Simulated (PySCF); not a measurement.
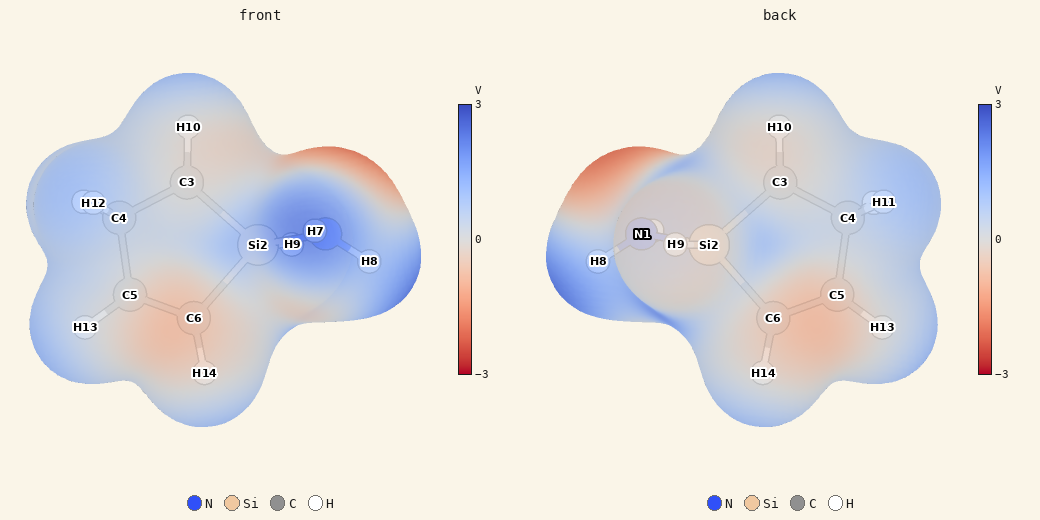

C4H8NSi (doublet). The molecular electrostatic potential painted on the density surface at 0.004 e/bohr³, seen from the front and from behind; red is negative and blue positive.

Geometry: GFN2-xTB.

All numbers below come from PySCF 2.14.0, density-fitted response routines, UKS B3LYP, pcH-1 on C H N Si, non-relativistic, mean-field spin-orbit, GIAO.

```yaml
atoms:
  - { symbol: N, position_ang: [2.4466, 0.1083, 0.3257] }
  - { symbol: Si, position_ang: [0.9883, -0.0909, -0.5839] }
  - { symbol: C, position_ang: [-0.2363, 1.2525, -0.2279] }
  - { symbol: C, position_ang: [-1.5578, 0.7047, 0.1484] }
  - { symbol: C, position_ang: [-1.4696, -0.7914, 0.2293] }
  - { symbol: C, position_ang: [-0.3135, -1.3650, -0.0816] }
  - { symbol: H, position_ang: [2.3831, 0.2756, 1.3175] }
  - { symbol: H, position_ang: [3.2202, -0.5061, 0.1323] }
  - { symbol: H, position_ang: [1.4514, -0.2584, -1.9675] }
  - { symbol: H, position_ang: [-0.1329, 2.3188, -0.3334] }
  - { symbol: H, position_ang: [-2.3260, 0.9972, -0.5827] }
  - { symbol: H, position_ang: [-1.9017, 1.1205, 1.1065] }
  - { symbol: H, position_ang: [-2.3575, -1.3293, 0.5380] }
  - { symbol: H, position_ang: [-0.1952, -2.4370, -0.0430] }
```

> Where is the surface potential most negative and most positive?

The most negative region (about −1.8 V, or −42 kcal/mol for a unit charge) lies over N1, the most positive (about +2.1 V, or +48 kcal/mol for a unit charge) over H7 and H8. N1 is a likely acceptor of a hydrogen bond.

Timing: the PySCF run behind this (14 atoms in its input) took 26 s on one thread of AMD EPYC 9R45, with a peak memory of 0.87 GiB. The host was shared with other jobs, which can slow a run.
